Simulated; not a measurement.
**Chromium, simple cubic under r²SCAN: structure, energy and stiffness**

The plan for chromium in the simple cubic structure: relax it, solve it on a dense k-mesh, switch on spin-orbit coupling, then scale the cell to 7 volumes from 88 to 112 % of the relaxed one and try a fit of the equation of state. The k-meshes are 13×13×13 for the relaxation; 22×22×22 for the dense run; 13×13×13 for spin-orbit coupling; 15×15×15 for the volumes.

This is Cr in the simple cubic structure; at room conditions it is bcc.

Computed with an electronic-structure code (DFT r2SCAN, plane waves (500 eV) with PAW, scalar-relativistic; PBE-made PAW files, unless a step says otherwise).

## Step 1: The system as given

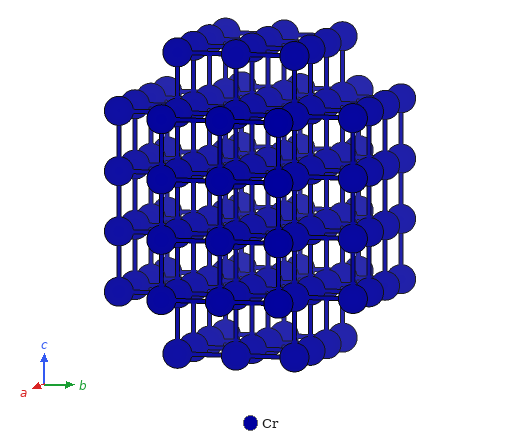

The structure, seen slightly off an axis (chromium blue). 3×2×3 cells are drawn. Any atoms on the faces are drawn again on the opposite ones, and bonded neighbours outside are added.

Structure file:

```cif
data_structure
_symmetry_space_group_name_H-M 'P 1'
_symmetry_Int_Tables_number 1
_cell_length_a 2.3484
_cell_length_b 2.3484
_cell_length_c 2.3484
_cell_angle_alpha 90.000
_cell_angle_beta 90.000
_cell_angle_gamma 90.000
_cell_volume 12.95
loop_
_atom_site_label
_atom_site_type_symbol
_atom_site_fract_x
_atom_site_fract_y
_atom_site_fract_z
_atom_site_occupancy
Cr1 Cr 0.00000 0.00000 0.00000 1
```

## Step 2: Geometry optimisation

Input file input.yaml:

```yaml
crystal:
  lattice:
    - [2.3484326893, 0.0, 0.0]
    - [0.0, 2.3484326893, 0.0]
    - [0.0, 0.0, 2.3484326893]
  atoms:
    - { symbol: Cr, position: [0.0, 0.0, 0.0] }
hamiltonian:
  xc: r2scan
  pseudopotentials:
    kind: paw
    paw:
      Cr: "pseudopotentials/Cr.paw"
basis:
  ecutwfc: 500
  fft_grid_basis: typed
kpoints:
  mp_grid: { grid: [13, 13, 13], shift: [0, 0, 0] }
magnetization:
  spin_polarized: false
scf:
  occupations: { method: fermi_dirac, width: 0.1 }
relax:
  max_steps: 60
  f_tol: 0.01
  cell: {}
```

Run with:

```sh
> dft run input.yaml --threads 1 --pin off --max-ram 3584MiB --backend cpu --events-out ev --progress --plain --runs-dir out
```

The log of the run:

```text
Engine: dft, x86_64-unknown-linux-gnu
Pseudopotentials: kind: paw
Pseudopotential: Cr, paw, valence charge 14, recommended cutoff 500 eV (meta_gga), <dir>
Functional definition: r2SCAN
  parameter k0 = 0.174
  parameter k1 = 0.065
  parameter a1 = 4.9479
  exchange = r2scan_x(k0 = k0, k1 = k1, a1 = a1)
  correlation = r2scan_c
Crystal: 1 atoms, lattice volume = 12.952 Å³
Basis set: ecut = 500 eV, 341 PW (Γ), exchange–correlation on 72×72×72 points (64 copies of the dense FFT grid, shifted against one another)
Bands: 11, of which v1, the nominal top of the filled ones, is band 7 counted from 1 (6 counted from 0)
Symmetry: 48 space group operations
Space group: Pm-3m (ITA 221), of the structure as read, at distance tolerance 2.3e-5 Å
k-points: 84 of 2197
Non-local potential: Cr, projectors of the file, l = 0: 3, l = 1: 2, l = 2: 3, l = 3: 1
PAW form: soft (Blöchl's): semilocal exchange-correlation on the pseudo side does not see the compensation charge
PAW frozen core: Cr, regenerated for the run's functional (the file was generated under x = pbe(κ = 0.804, μ = 0.2195149727645171), c = pbe(β = 0.06672455060314922))
PAW one-centre angular grid: Cr, 590 points (default); XC on 160 Gauss nodes
Initial density: superposition of atomic densities (neutral atoms: chi_scale 0, normalization atom), corrected by the library's trained network
Initial wavefunctions: pseudopotential atomic-orbital guess
Functional: x = r2scan, c = r2scan; τ floored in thin density (d = 2e-4 eV/Å³)
SCF iter   1: F=—  HF=-3381.365070 eV  |F-HF|=—  |Δ(HF+E_count)|=         —  Δρ=1.82e-2  dr2=2.55e-2  dr2_τ=1.41e-2  ethr=1.77e-3  ⟨swp⟩=3.9  Hψ=4453  notcnv=0
preconditioner: auto → none  [metal: Δε(μ)=0.008 eV  Ē_g=6.737 eV  σ=0.100 eV  W_gap=0.02  n_scr=6 (ndim 8)  ℏωp=25.3 eV  f_vac=0.000  D(μ)=1.23/eV (n_scr^D=18)  sad-step TF]
SCF iter   2: F=—  HF=-3381.366834 eV  |F-HF|=—  |Δ(HF+E_count)|=   1.76e-3  Δρ=7.97e-3  dr2=1.85e-3  dr2_τ=6.17e-4  ethr=1.82e-4  ⟨swp⟩=2.8  Hψ=2353  notcnv=0
SCF iter   3: F=—  HF=-3381.369347 eV  |F-HF|=—  |Δ(HF+E_count)|=   2.51e-3  Δρ=4.33e-3  dr2=5.49e-4  dr2_τ=1.39e-4  ethr=1.32e-5  ⟨swp⟩=2.0  Hψ=1034  notcnv=0
SCF iter   4: F=—  HF=-3381.370344 eV  |F-HF|=—  |Δ(HF+E_count)|=   9.97e-4  Δρ=1.74e-4  dr2=2.83e-6  dr2_τ=5.44e-7  ethr=3.92e-6  ⟨swp⟩=2.6  Hψ=1408  notcnv=0
SCF iter   5: F=—  HF=-3381.370336 eV  |F-HF|=—  |Δ(HF+E_count)|=   8.13e-6  Δρ=6.94e-5  dr2=5.27e-7  dr2_τ=1.37e-8  ethr=2.02e-8  ⟨swp⟩=2.1  Hψ=1359  notcnv=0
SCF iter   6: F=-3381.370336 eV  HF=-3381.370336 eV  |F-HF|=2.60e-8  |Δ(HF+E_count)|=   8.86e-8  Δρ=2.01e-5  dr2=4.28e-8  dr2_τ=1.28e-9  ethr=7.14e-10  ⟨swp⟩=4.0  Hψ=2717  notcnv=0
SCF 1 converged in 6 iterations: F = -3381.370336 eV  dr2 = 4.28e-8
relax step   1: F+E_penalty+E_count = -3381.37033602 eV  Δ(F+E_penalty+E_count) = +0.000e0 eV  max|allowed force component| = 0.000e0 eV/Å  Δτ_max = 0.0000 Å  P = -7.364 GPa  Ω = 12.952 Å³  (6 SCF iters, dr2 threshold 1.00e-7 eV, accepted)
Crystal: 1 atoms, lattice volume = 12.612 Å³
Initial density: handed on by an earlier stage of this run
Initial wavefunctions: those handed on with the density
iter 1 solved again at ethr=8.48e-6 eV; its pass at ethr=3.10e-3 eV (dr2=1.19e-3 eV) is discarded
SCF iter   1: F=—  HF=-3381.367042 eV  |F-HF|=—  |Δ(HF+E_count)|=         —  Δρ=3.22e-3  dr2=1.10e-3  dr2_τ=9.97e-3  ethr=8.48e-6  ⟨swp⟩=1.0  Hψ=6089  notcnv=0
preconditioner: auto → none  [metal: Δε(μ)=0.016 eV  Ē_g=6.914 eV  σ=0.100 eV  W_gap=0.04  n_scr=6 (ndim 8)  ℏωp=25.6 eV  f_vac=0.000  D(μ)=1.24/eV (n_scr^D=18)]
SCF iter   2: F=—  HF=-3381.381290 eV  |F-HF|=—  |Δ(HF+E_count)|=   1.42e-2  Δρ=3.22e-3  dr2=7.69e-4  dr2_τ=4.27e-5  ethr=7.84e-6  ⟨swp⟩=2.0  Hψ=1719  notcnv=0
SCF iter   3: F=—  HF=-3381.381096 eV  |F-HF|=—  |Δ(HF+E_count)|=   1.94e-4  Δρ=1.10e-3  dr2=5.36e-5  dr2_τ=1.56e-5  ethr=5.50e-6  ⟨swp⟩=2.4  Hψ=1278  notcnv=0
SCF iter   4: F=—  HF=-3381.381171 eV  |F-HF|=—  |Δ(HF+E_count)|=   7.48e-5  Δρ=4.92e-4  dr2=2.39e-5  dr2_τ=6.10e-7  ethr=3.83e-7  ⟨swp⟩=2.0  Hψ=1521  notcnv=0
SCF iter   5: F=—  HF=-3381.381167 eV  |F-HF|=—  |Δ(HF+E_count)|=   3.68e-6  Δρ=1.70e-4  dr2=2.57e-6  dr2_τ=9.91e-8  ethr=1.71e-7  ⟨swp⟩=2.5  Hψ=1456  notcnv=0
SCF iter   6: F=-3381.381167 eV  HF=-3381.381167 eV  |F-HF|=6.00e-8  |Δ(HF+E_count)|=   4.03e-7  Δρ=3.26e-5  dr2=8.58e-8  dr2_τ=3.90e-9  ethr=7.14e-10  ⟨swp⟩=2.4  Hψ=3540  notcnv=0
SCF 2 converged in 6 iterations: F = -3381.381167 eV  dr2 = 8.58e-8
relax step   2: F+E_penalty+E_count = -3381.38116660 eV  Δ(F+E_penalty+E_count) = -1.083e-2 eV  max|allowed force component| = 0.000e0 eV/Å  Δτ_max = 0.0000 Å  P = -2.561 GPa  Ω = 12.612 Å³  energy of the carried Pulay correction = +1.938e-4 eV  (6 SCF iters, dr2 threshold 1.00e-7 eV, accepted)
Crystal: 1 atoms, lattice volume = 12.439 Å³
Basis set: ecut = 500 eV, 305 PW (Γ), exchange–correlation on 72×72×72 points (64 copies of the dense FFT grid, shifted against one another)
iter 1 solved again at ethr=2.04e-6 eV; its pass at ethr=3.10e-3 eV (dr2=2.85e-4 eV) is discarded
SCF iter   1: F=—  HF=-3381.378720 eV  |F-HF|=—  |Δ(HF+E_count)|=         —  Δρ=1.67e-3  dr2=2.89e-4  dr2_τ=2.77e-3  ethr=2.04e-6  ⟨swp⟩=2.2  Hψ=6021  notcnv=0
preconditioner: auto → none  [metal: Δε(μ)=0.052 eV  Ē_g=7.003 eV  σ=0.100 eV  W_gap=0.13  n_scr=6 (ndim 8)  ℏωp=25.8 eV  f_vac=0.000  D(μ)=1.22/eV (n_scr^D=18)]
SCF iter   2: F=—  HF=-3381.382626 eV  |F-HF|=—  |Δ(HF+E_count)|=   3.91e-3  Δρ=1.72e-3  dr2=2.16e-4  dr2_τ=1.18e-5  ethr=2.04e-6  ⟨swp⟩=2.0  Hψ=1547  notcnv=0
SCF iter   3: F=—  HF=-3381.382573 eV  |F-HF|=—  |Δ(HF+E_count)|=   5.32e-5  Δρ=6.03e-4  dr2=1.64e-5  dr2_τ=4.38e-6  ethr=1.55e-6  ⟨swp⟩=2.4  Hψ=1266  notcnv=0
SCF iter   4: F=—  HF=-3381.382584 eV  |F-HF|=—  |Δ(HF+E_count)|=   1.09e-5  Δρ=2.90e-4  dr2=8.16e-6  dr2_τ=1.80e-7  ethr=1.17e-7  ⟨swp⟩=2.0  Hψ=1521  notcnv=0
SCF iter   5: F=—  HF=-3381.382583 eV  |F-HF|=—  |Δ(HF+E_count)|=   1.30e-6  Δρ=1.11e-4  dr2=1.10e-6  dr2_τ=3.92e-8  ethr=5.83e-8  ⟨swp⟩=2.3  Hψ=1446  notcnv=0
SCF iter   6: F=-3381.382582 eV  HF=-3381.382582 eV  |F-HF|=3.31e-8  |Δ(HF+E_count)|=   1.94e-7  Δρ=2.34e-5  dr2=4.48e-8  dr2_τ=1.84e-9  ethr=7.14e-10  ⟨swp⟩=2.3  Hψ=3404  notcnv=0
SCF 3 converged in 6 iterations: F = -3381.382582 eV  dr2 = 4.48e-8
relax step   3: F+E_penalty+E_count = -3381.38258237 eV  Δ(F+E_penalty+E_count) = -1.416e-3 eV  max|allowed force component| = 0.000e0 eV/Å  Δτ_max = 0.0000 Å  P = +0.174 GPa  Ω = 12.439 Å³  energy of the carried Pulay correction = +2.951e-4 eV  (6 SCF iters, dr2 threshold 1.00e-7 eV, accepted)
Crystal: 1 atoms, lattice volume = 12.449 Å³
iter 1 solved again at ethr=5.30e-9 eV; its pass at ethr=3.10e-3 eV (dr2=7.42e-7 eV) is discarded
SCF iter   1: F=—  HF=-3381.382566 eV  |F-HF|=—  |Δ(HF+E_count)|=         —  Δρ=8.62e-5  dr2=7.87e-7  dr2_τ=1.14e-5  ethr=5.30e-9  ⟨swp⟩=2.0  Hψ=5884  notcnv=0
preconditioner: auto → none  [metal: Δε(μ)=0.050 eV  Ē_g=6.985 eV  σ=0.100 eV  W_gap=0.12  n_scr=6 (ndim 8)  ℏωp=25.8 eV  f_vac=0.000  D(μ)=1.23/eV (n_scr^D=18)]
SCF iter   2: F=—  HF=-3381.382582 eV  |F-HF|=—  |Δ(HF+E_count)|=   1.61e-5  Δρ=1.03e-4  dr2=7.69e-7  dr2_τ=4.20e-8  ethr=5.30e-9  ⟨swp⟩=2.0  Hψ=1556  notcnv=0
SCF iter   3: F=—  HF=-3381.382582 eV  |F-HF|=—  |Δ(HF+E_count)|=   1.83e-7  Δρ=4.13e-5  dr2=8.44e-8  dr2_τ=1.86e-8  ethr=5.30e-9  ⟨swp⟩=2.4  Hψ=1240  notcnv=0
SCF iter   4: F=—  HF=-3381.382582 eV  |F-HF|=—  |Δ(HF+E_count)|=   1.17e-7  Δρ=3.51e-5  dr2=1.03e-7  dr2_τ=2.07e-9  ethr=5.38e-10  ⟨swp⟩=4.0  Hψ=2723  notcnv=0
SCF iter   5: F=-3381.382582 eV  HF=-3381.382582 eV  |F-HF|=1.52e-8  |Δ(HF+E_count)|=   2.05e-8  Δρ=1.48e-5  dr2=1.85e-8  dr2_τ=1.01e-9  ethr=5.38e-10  ⟨swp⟩=2.1  Hψ=3202  notcnv=0
SCF 4 converged in 5 iterations: F = -3381.382582 eV  dr2 = 1.85e-8
relax step   4: F+E_penalty+E_count = -3381.38258171 eV  Δ(F+E_penalty+E_count) = +6.597e-7 eV  max|allowed force component| = 0.000e0 eV/Å  Δτ_max = 0.0000 Å  P = -0.005 GPa  Ω = 12.449 Å³  energy of the carried Pulay correction = +2.887e-4 eV  (5 SCF iters, dr2 threshold 7.54e-8 eV, accepted)
Initial wavefunctions: pseudopotential atomic-orbital guess (no wavefunctions were taken with the density)
iter 1 solved again at ethr=1.47e-9 eV; its pass at ethr=3.10e-3 eV (dr2=2.06e-7 eV) is discarded
SCF iter   1: F=—  HF=-3381.382316 eV  |F-HF|=—  |Δ(HF+E_count)|=         —  Δρ=7.34e-5  dr2=6.49e-8  dr2_τ=9.28e-8  ethr=1.47e-9  ⟨swp⟩=3.1  Hψ=7534  notcnv=0
preconditioner: auto → none  [metal: Δε(μ)=0.050 eV  Ē_g=6.986 eV  σ=0.100 eV  W_gap=0.12  n_scr=6 (ndim 8)  ℏωp=25.8 eV  f_vac=0.000  D(μ)=1.22/eV (n_scr^D=18)]
SCF iter   2: F=—  HF=-3381.382317 eV  |F-HF|=—  |Δ(HF+E_count)|=   2.89e-7  Δρ=5.22e-5  dr2=1.15e-7  dr2_τ=5.43e-8  ethr=4.64e-10  ⟨swp⟩=2.0  Hψ=1487  notcnv=0
SCF iter   3: F=—  HF=-3381.382317 eV  |F-HF|=—  |Δ(HF+E_count)|=   1.49e-7  Δρ=3.60e-5  dr2=1.23e-7  dr2_τ=5.99e-9  ethr=4.64e-10  ⟨swp⟩=2.0  Hψ=1555  notcnv=0
SCF iter   4: F=—  HF=-3381.382317 eV  |F-HF|=—  |Δ(HF+E_count)|=   3.99e-8  Δρ=1.99e-6  dr2=9.28e-11  dr2_τ=9.98e-11  ethr=4.64e-10  ⟨swp⟩=2.1  Hψ=1455  notcnv=0
SCF iter   5: F=-3381.382317 eV  HF=-3381.382317 eV  |F-HF|=2.14e-11  |Δ(HF+E_count)|=  6.42e-10  Δρ=3.89e-7  dr2=6.26e-12  dr2_τ=2.39e-12  ethr=1.00e-12  ⟨swp⟩=3.9  Hψ=3881  notcnv=0
SCF 5 converged in 5 iterations: F = -3381.382317 eV  dr2 = 6.26e-12
relax step   5: F+E_penalty+E_count = -3381.38231671 eV  Δ(F+E_penalty+E_count) = +2.650e-4 eV  max|allowed force component| = 0.000e0 eV/Å  Δτ_max = 0.0000 Å  P = -0.025 GPa  Ω = 12.449 Å³  stress off target by 2.51e-2 GPa  SCF on the basis re-selected at this cell (its energy is not comparable with the rows above)  (5 SCF iters)
basis re-selected at this cell: Δ(F+E_penalty+E_count) = +2.650e-4 eV, ΔP = -0.020 GPa vs the last step (what re-selecting the basis moved, of the pressure what is left beyond the Pulay correction that the steps carried, after the strain that the cell walked since its last selection, with what the two solves' SCF thresholds leave and, on support functions, any second-order correction that the steps lacked; it is no measure of the basis error at this ecutwfc). This SCF's stress stands 2.51e-2 GPa from its target on what of the cell is left free (relax.cell.stress_tol is 5.00e-2 GPa) and its largest allowed force component is 0.00e0 eV/Å (relax.f_tol is 1.00e-2 eV/Å): within both
SCF converged after 5 iterations
Free energy (F): -3381.382317 eV
Harris-Foulkes:  -3381.382317 eV  (|F-HF|=2.14e-11)
Internal energy: -3381.343446 eV  (E = F + TS)
E sigma→0 (E₀):  -3381.362881 eV
Entropy (-TS):   -0.038871 eV (-38.871 meV/atom)
Fermi energy:    17.861631 eV
--- Per-component energies (eV) ---
  E_band       = -181.105623
  E_kinetic    = 345.581193
  E_local      = -1307.749367  (includes V_loc(G=0)·N_el)
  E_nonlocal   = 82.025100
  E_hartree    = 568.844860
  E_xc         = -137.299946
  E_vxc        = -199.988054  (∫ρ·V_xc dr)
  E_paw        = -1204.915674  (= ΣΔE_a)
  E_vpaw       = -251.407596  (= ΣTr[D̂ρ^β])
  E_aug_tail   = 0.000213  (compensation charges beyond the density's cutoff)
  E_vtau       = 12.743172  (kinetic-family band-sum trace: ∫τ·v_τ [+ j·A + Jᵃ·Aᵃ] dr)
  E_ewald      = -1727.557499
  E_core_change = -0.272327  (= ΣΔE_core)
  E_smearing   = -0.038871  (= −TS)
  E_closure    = 0.000000  (closes the sum)
  Σ components = -3381.382317   (vs F -3381.382317, Δ=0.00e0)
--- Forces (eV/Å), atoms counted from 1 ---
  atom   1  Cr     0.00000000     0.00000000     0.00000000
  max |Σ_I F_I| component: 4.11e-33 eV/Å
--- Stress (GPa, compression-positive) ---
       -0.025128      -0.000000       0.000000
       -0.000000      -0.025128       0.000000
        0.000000       0.000000      -0.025128
  P = ⅓ Tr σ = -0.0251 GPa (-0.251 kbar)
--- Relaxed structure (4 steps of the walk, 4 accepted, 1 SCFs on fresh bases) ---
  F+E_penalty+E_count = -3381.38231671 eV   max|allowed force component| = 0.000e0 eV/Å   (the final SCF, on the basis selected at the relaxed cell)
  cell:  # Å, volume = 12.4495 Å³
    - [2.3176627286475164, 1.0592614694129797e-33, -5.135813185032629e-34]
    - [1.0592614694129797e-33, 2.3176627286475164, 0.0]
    - [-5.7777898331617076e-34, 0.0, 2.3176627286475164]
  atoms:
    - { symbol: Cr, position: [0.0, 0.0, 0.0] }
```

Wall time 12 s (1 thread of Intel Xeon Platinum 8259CL at 2.50GHz (Skylake/Cascade Lake), shared host); peak memory 0.49 GiB.

The steps of the relaxation:

| step | energy change (meV/atom) | largest force (eV/Å) | pressure (GPa) | volume (Å³/atom) |
| --- | --- | --- | --- | --- |
| 1 | 0.00 | 0.0000 | -7.36 | 12.952 |
| 2 | -10.83 | 0.0000 | -2.56 | 12.612 |
| 3 | -12.25 | 0.0000 | 0.17 | 12.439 |
| 4 | -12.25 | 0.0000 | -0.01 | 12.449 |
| 5 | -11.98 | 0.0000 | -0.03 | 12.449 |

Steps that repeat a cell are solved on a basis chosen anew, so their changes of energy are no gain of the relaxation.

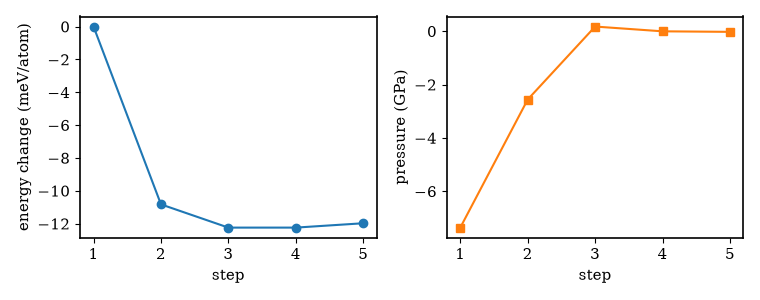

Energy and pressure over the accepted steps.

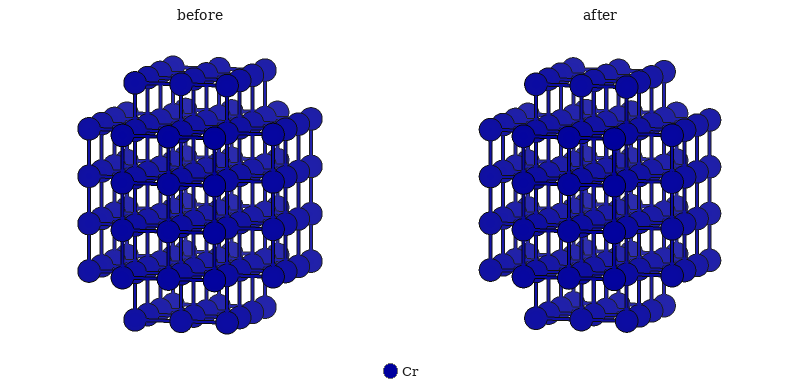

Before and after, at one scale. The cells drawn are those of the first picture.

The cell of the run, before and after:

|  | before | after | change |
| --- | --- | --- | --- |
| a (Å) | 2.348 | 2.318 | -1.3 % |
| b (Å) | 2.348 | 2.318 | -1.3 % |
| c (Å) | 2.348 | 2.318 | -1.3 % |
| volume (Å³/atom) | 12.952 | 12.449 | -3.9 % |
| shortest distance (Å) | 2.348 | 2.318 | -1.3 % |
| space group (spins left aside) | Pm-3m | Pm-3m | same |

## Step 3: Single point on a dense mesh

Input file input.yaml:

```yaml
crystal:
  lattice:
    - [2.3176627286, 0.0, 0.0]
    - [0.0, 2.3176627286, 0.0]
    - [0.0, 0.0, 2.3176627286]
  atoms:
    - { symbol: Cr, position: [0.0, 0.0, 0.0] }
hamiltonian:
  xc: r2scan
  pseudopotentials:
    kind: paw
    paw:
      Cr: "pseudopotentials/Cr.paw"
basis:
  ecutwfc: 500
  fft_grid_basis: typed
kpoints:
  mp_grid: { grid: [22, 22, 22], shift: [0, 0, 0] }
magnetization:
  spin_polarized: false
scf:
  occupations: { method: fermi_dirac, width: 0.1 }
```

Run with:

```sh
> dft run input.yaml --threads 1 --pin off --max-ram 3584MiB --backend cpu --events-out ev --progress --plain --runs-dir out
```

The log of the run, cut to the lines that bear on the results:

```text
[...]
[... 3 set-up lines as earlier in the session ...]
[...]
Crystal: 1 atoms, lattice volume = 12.449 Å³
Basis set: ecut = 500 eV, 305 PW (Γ), exchange–correlation on 72×72×72 points (64 copies of the dense FFT grid, shifted against one another)
Bands: 11, of which v1, the nominal top of the filled ones, is band 7 counted from 1 (6 counted from 0)
[... 2 set-up lines as earlier in the session ...]
k-points: 364 of 10648
[...]
SCF iter   1: F=—  HF=-3381.370834 eV  |F-HF|=—  |Δ(HF+E_count)|=         —  Δρ=1.94e-2  dr2=2.60e-2  dr2_τ=1.49e-2  ethr=1.77e-3  ⟨swp⟩=4.1  Hψ=19492  notcnv=0
[...]
SCF iter   6: F=-3381.378528 eV  HF=-3381.378528 eV  |F-HF|=2.47e-10  |Δ(HF+E_count)|=   1.56e-8  Δρ=7.80e-6  dr2=5.27e-9  dr2_τ=2.50e-10  ethr=7.14e-10  ⟨swp⟩=2.0  Hψ=8029  notcnv=0
[...]
SCF converged after 6 iterations
Free energy (F): -3381.378528 eV
[...]
E sigma→0 (E₀):  -3381.358338 eV
Entropy (-TS):   -0.040380 eV (-40.380 meV/atom)
Fermi energy:    17.852488 eV
[...]
```

Run time: 8 s. Hardware: 1 thread of Intel Xeon Platinum 8259CL at 2.50GHz (Skylake/Cascade Lake), shared host; peak memory 0.53 GiB.

## Step 4: With spin-orbit coupling

input.yaml: that of step 3 with these lines changed.

```diff
@@ -10,3 +10,3 @@
   pseudopotentials:
-    kind: paw
+    kind: paw_fr
     paw:
@@ -17,5 +17,6 @@
 kpoints:
-  mp_grid: { grid: [22, 22, 22], shift: [0, 0, 0] }
+  mp_grid: { grid: [13, 13, 13], shift: [0, 0, 0] }
 magnetization:
-  spin_polarized: false
+  noncollinear: true
+  spin_orbit: true
 scf:
```

Run with:

```sh
> dft run input.yaml --threads 1 --pin off --max-ram 3584MiB --backend cpu --events-out ev --progress --plain --runs-dir out
```

The log of the run, cut to the lines that bear on the results:

```text
[...]
Pseudopotentials: kind: paw_fr
Pseudopotential: Cr, paw_fr, valence charge 14, recommended cutoff 500 eV (meta_gga), <dir>
[... 1 set-up line as earlier in the session ...]
[...]
non-collinear run that drives no moment, with spin-orbit: no starting moment large enough to seed its density (crystal.atoms[].spin), no starting occupations that ask for one, no magnetisation constraint and no magnetic field, so the semilocal B_xc is pinned to zero
Crystal: 1 atoms, lattice volume = 12.449 Å³
Basis set: ecut = 500 eV, 305 PW (Γ), exchange–correlation on 72×72×72 points (64 copies of the dense FFT grid, shifted against one another)
Bands: 22, of which v1, the nominal top of the filled ones, is band 14 counted from 1 (13 counted from 0)
Symmetry: 48 space group operations + 48 with time reversal
Magnetic group: BNS 221.93 (UNI 1595), of the structure as read, at distance tolerance 2.3e-5 Å
k-points: 84 of 2197
Projection manifold: j_resolved (fully-relativistic pseudo-atomic orbitals)
[...]
SCF iter   1: F=—  HF=-3381.213527 eV  |F-HF|=—  |Δ(HF+E_count)|=         —  Δρ=1.88e-1  dr2=3.55e0  dr2_τ=1.33e-2  dr2_m=0.00e0 (ungated)  ethr=3.10e-3  |M|=0.00e0 ∫|m|=0.00e0 μB  |m|>n=0.0e0 m-floor=0.0e0 τ_xc=0.0e0  β_m=0.30  ⟨swp⟩=6.6  Hψ=4838  notcnv=0  defer=4
[...]
SCF iter   8: F=-3380.382056 eV  HF=-3380.382056 eV  |F-HF|=5.46e-12  |Δ(HF+E_count)|=   3.82e-9  Δρ=1.18e-6  dr2=1.21e-10  dr2_τ=1.34e-12  dr2_m=0.00e0 (ungated)  ethr=8.82e-11  |M|=0.00e0 ∫|m|=0.00e0 μB  |m|>n=0.0e0 m-floor=0.0e0 τ_xc=0.0e0  ⟨swp⟩=1.0  Hψ=2677  notcnv=0
[...]
SCF converged after 8 iterations
Magnetization: |M| = 0.0000 μB,  M = (+0.0000, +0.0000, +0.0000) μB
Absolute magnetization: 0.0000 μB (∫|m|)
  site 0: m = (+0.0000, +0.0000, +0.0000) μB, |m| = 0.0000 μB  (R = 0.96 Å)
Free energy (F): -3380.382056 eV
[...]
E sigma→0 (E₀):  -3380.362640 eV
Entropy (-TS):   -0.038831 eV (-38.831 meV/atom)
Fermi energy:    17.862803 eV
[...]
```

It took 17 s on 1 thread of Intel Xeon Platinum 8259CL at 2.50GHz (Skylake/Cascade Lake), shared host; peak memory 0.51 GiB.

With and without spin-orbit coupling:

|  | scalar-relativistic | with spin-orbit coupling |
| --- | --- | --- |
| k-mesh | 22×22×22 | 13×13×13 |
| gap on the mesh | none (levels filled in part) | none (levels filled in part) |

The meshes differ, so small differences between the columns need not come from spin-orbit coupling.

(Continued in part 2 of 2.)
